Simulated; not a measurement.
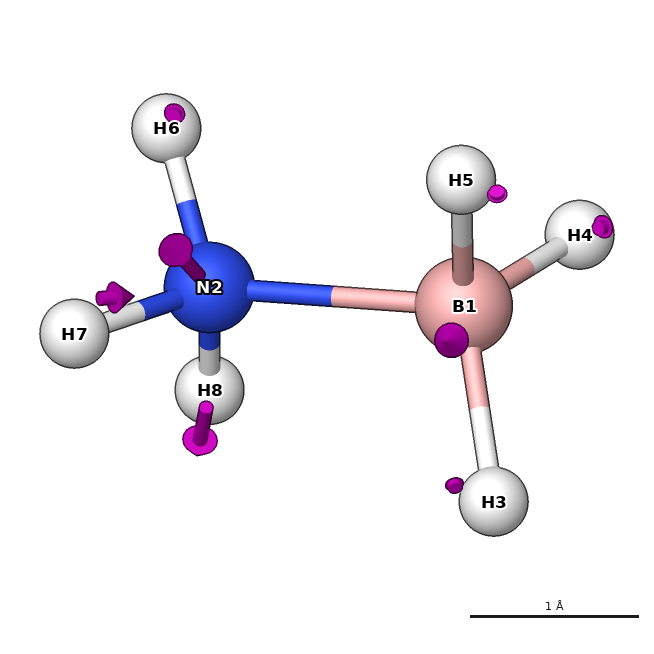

Arrows show the forces on the atoms, 0.1 Å of arrow for 1 eV/Å; forces under a tenth of the largest aren't drawn. Level of theory: r2SCAN-D4/def2-TZVPP.

Question: On which atom is the force largest, and how large is it?

Answer: On N2: 7.01 eV/Å.

Question: Which bond do the forces act along most?

Answer: N2–H8, now 0.921 Å: the forces push its atoms apart, so a first step downhill lengthens it.

List the force components in the frame of the picture (x right, y up, z towards the viewer), in eV/Å.

```json
{"atom": "B1", "Fx": "−0.71", "Fy": "−0.06", "Fz": "3.17"}
{"atom": "N2", "Fx": "−1.85", "Fy": "2.06", "Fz": "6.44"}
{"atom": "H3", "Fx": "−0.16", "Fy": "0.63", "Fz": "−0.65"}
{"atom": "H4", "Fx": "0.82", "Fy": "0.28", "Fz": "−1.14"}
{"atom": "H5", "Fx": "0.08", "Fy": "−0.52", "Fz": "−0.88"}
{"atom": "H6", "Fx": "0.24", "Fy": "0.44", "Fz": "−1.05"}
{"atom": "H7", "Fx": "2.15", "Fy": "0.14", "Fz": "−1.27"}
{"atom": "H8", "Fx": "−0.56", "Fy": "−2.96", "Fz": "−4.63"}
```

Run time: the r2SCAN-D4/def2-TZVPP run behind this (8 atoms in its input) needed 1.1 s of wall time on 4 threads (processor not recorded). The program was a development build.
